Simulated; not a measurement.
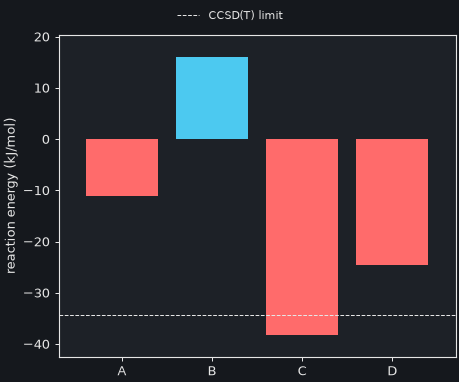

Electronic reaction energy of AlSiH₄F (F[SiH2][AlH2]) + AlSiH₅O ([OH][AlH][SiH3]) → Al₂Si₂H₈O ([AlH2][SiH2][O][AlH][SiH3]) + HF (F) (SMILES in brackets) at several levels (functionals in def2-TZVPP unless a basis is named), isolated molecules at PBE0-D4 triple-zeta geometries, minima by their frequencies, no zero-point or thermal terms. The line is frozen-core CCSD(T) at the basis limit (MP2 extrapolated from triple and quadruple zeta, plus CCSD(T) less MP2 in a smaller set). No dispersion term is added to BLYP.

**The letters stand for BLYP, CAM-B3LYP-D4, MP2/def2-limit and ωB97X-V. Which is which?**

A: CAM-B3LYP-D4 (−11.2 kJ/mol); B: BLYP (16.0 kJ/mol); C: MP2/def2-limit (−38.2 kJ/mol); D: ωB97X-V (−24.6 kJ/mol).

Note: one conformer of each flexible molecule.
